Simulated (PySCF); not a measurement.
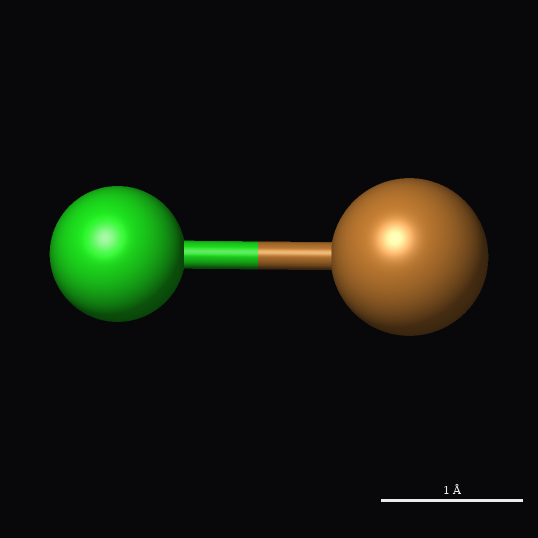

Rendered structure (ball-and-stick style). Every bond is drawn as one stick, whatever its order. Colours: chlorine green, copper orange.

Charge 0, singlet. Computed geometry: PBE0-D3(BJ)/def2-SVP optimisation. No frequency run is at hand to confirm it as a minimum.

Description:

It has 2 atoms: 1 copper and 1 chlorine (CuCl). As SMILES it reads `[Cl][Cu]`. This geometry has C∞v symmetry.

The PBE0-D3(BJ)/def2-SVP geometry optimisation behind this (2 atoms in its input) took 2.2 s (wall time) on one thread (processor not recorded).
